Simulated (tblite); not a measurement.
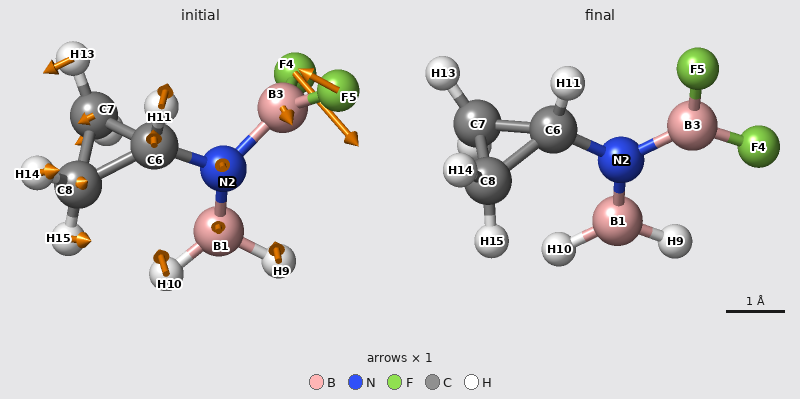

The structure of C$_{3}$H$_{7}$B$_{2}$F$_{2}$N before (left) and after (right) a relaxation, at one scale. The orange arrows give the displacements, at their true length.

Style: ball-and-stick. Shown at a tilt.

These are results of GFN2-xTB geometry optimisation, gas phase in tblite, not measurements. 

Summarise the run.

Answer. The atom that moves furthest after the best rigid fit is an F atom (1.96 Å). Largest moves by element: F 1.96 Å, H 0.75 Å, B 0.42 Å, C 0.40 Å, N 0.35 Å. Some distances before and after: B–F 1.443 → 1.319 Å, B–N 1.492 → 1.416 Å, C–C 1.540 → 1.499 Å, B–H 1.205 → 1.166 Å. Bond angles that change, for instance: N–C–C 112.4° → 121.3°, C–C–H 124.8° → 117.7°, H–B–H 114.3° → 121.3°. Over 116 geometry steps the energy falls by 42.4 kcal/mol.

Time and hardware: the GFN2-xTB geometry optimisation behind this (15 atoms in its input) took 1.1 s on one thread of Arm Neoverse N1, with a peak memory of 0.18 GiB. The host was shared with other jobs.
